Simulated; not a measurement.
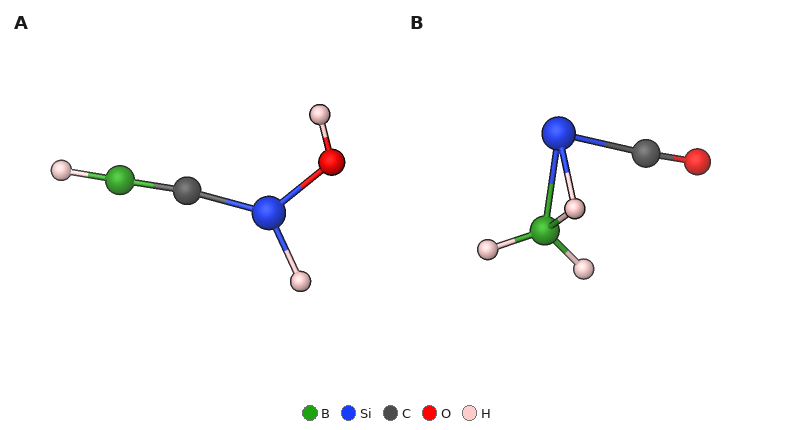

2 stationary structures of one formula. Geometries: PBE0-D4/def2-TZVP. Electronic energies: PBE0-D4/def2-TZVP, without zero-point energy. No frequency run is at hand to confirm each as a minimum. Each is one conformer, not always the lowest.

**Which is lowest in energy, and by how much?**

A is lowest (Cs); B lies 85.3 kJ/mol above it (C1).

Of two timed runs behind this (PBE0-D4/def2-TZVP; inputs of 7 atoms), the shorter needed 23 s of wall time and the longer 35 s, on 2 threads of Arm Neoverse V1. The hosts were shared with other jobs. The program was a development build.
